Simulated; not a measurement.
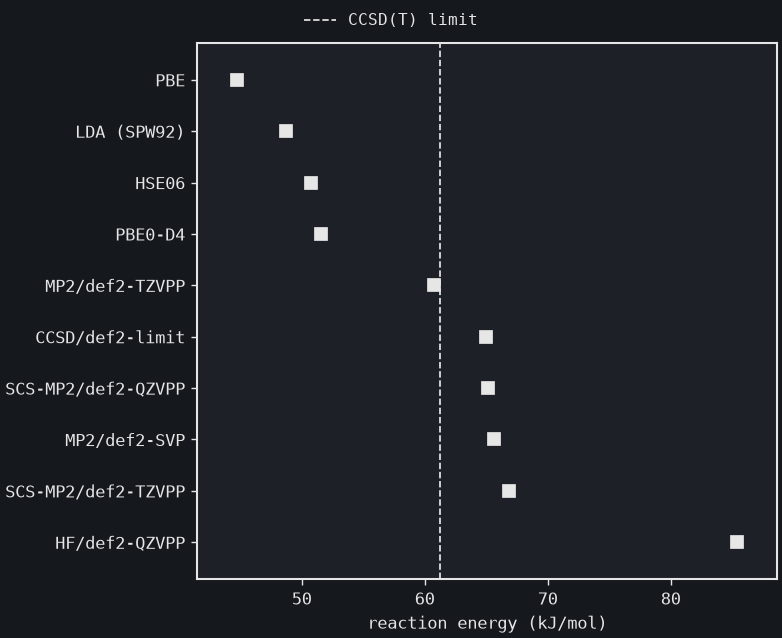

Electronic reaction energy of AlSi₂H₇O₂ (O[SiH]([SiH3])[O][AlH2]) + H₂S (S) → Si₂H₆SO (O[SiH]([SiH3])S) + AlH₃O ([OH][AlH2]) (SMILES in brackets) at several levels (functionals in def2-TZVPP unless a basis is named), isolated molecules at PBE0-D4 triple-zeta geometries, minima by their frequencies, no zero-point or thermal terms. The line is frozen-core CCSD(T) at the basis limit (MP2 extrapolated from triple and quadruple zeta, plus CCSD(T) less MP2 in a smaller set). No dispersion term is added to PBE and HSE06. The distance of MP2/def2-TZVPP, SCS-MP2/def2-QZVPP, MP2/def2-SVP and SCS-MP2/def2-TZVPP to the limit includes basis error. The limit lies 4.1 kJ/mol from CCSD(T)/def2-TZVPP, so the line itself is uncertain by a part of that.

**What range do the values span, the line included?**

From 44.8 kJ/mol (PBE) to 85.4 kJ/mol (HF/def2-QZVPP).

**Which level comes closest to the line (CCSD(T) limit), and which misses most?**

Closest MP2/def2-TZVPP (60.8 kJ/mol), against 61.2 kJ/mol; farthest HF/def2-QZVPP (85.4 kJ/mol).

Known limits of this run: one conformer of each flexible molecule.
